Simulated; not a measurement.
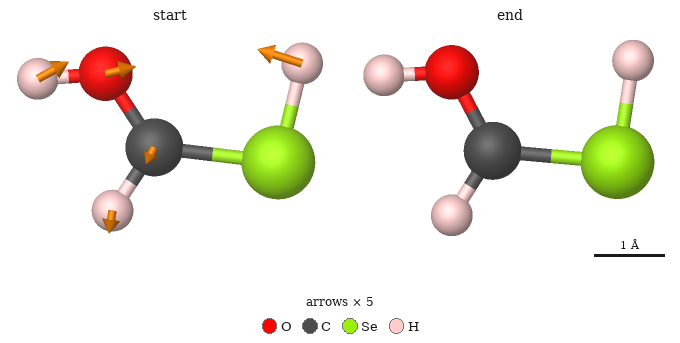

The structure of CH$_{3}$OSe (charge +1) before (left) and after (right) a relaxation, at one scale. The orange arrows give the displacements, magnified 5 times.

A ball-and-stick model, seen face on.

The run was meant to prepare an end point of a later path (torsion) calculation, from a guessed geometry; whether the relaxed structure still is that end point isn't judged here.

Computed with RKS PBE0/def2-SVPD. Settings: no spin polarisation; force threshold 0.015 eV/Å; at most 40 steps.

Q: Summarise the run.

A: Over 5 accepted moves (6 points after the start) the energy falls by 10.2 kJ/mol. Largest force component: 1.2 eV/Å at the start, 0.0014 eV/Å at the end. The line search rejected the trial step at point 2 of the run, counted from 0. The largest move after the best rigid fit is that of an H atom, 0.14 Å. By element the largest moves are H 0.14 Å, O 0.09 Å, C 0.05 Å, Se 0.01 Å. Some distances before and after: H–Se 1.466 → 1.480 Å, C–H 1.092 → 1.100 Å, C–Se 1.798 → 1.804 Å. Among the angles between lasting bonds that change: O–C–Se 130.5° → 122.8°, O–C–H 113.0° → 120.1°, C–O–H 119.3° → 115.0°.

Time and hardware: the PBE0/def2-SVPD relaxation behind this (6 atoms in its input) took 15 s of wall time on 2 threads of AMD EPYC 7B13 (Zen 3), with a peak memory of 0.25 GiB. Launch command: `dft run input.yaml --threads 2 --pin off --max-ram 3072MiB --backend cpu --events-out ev --progress --plain --runs-dir out`. The host was shared, so the time is rough. The program was a development build.
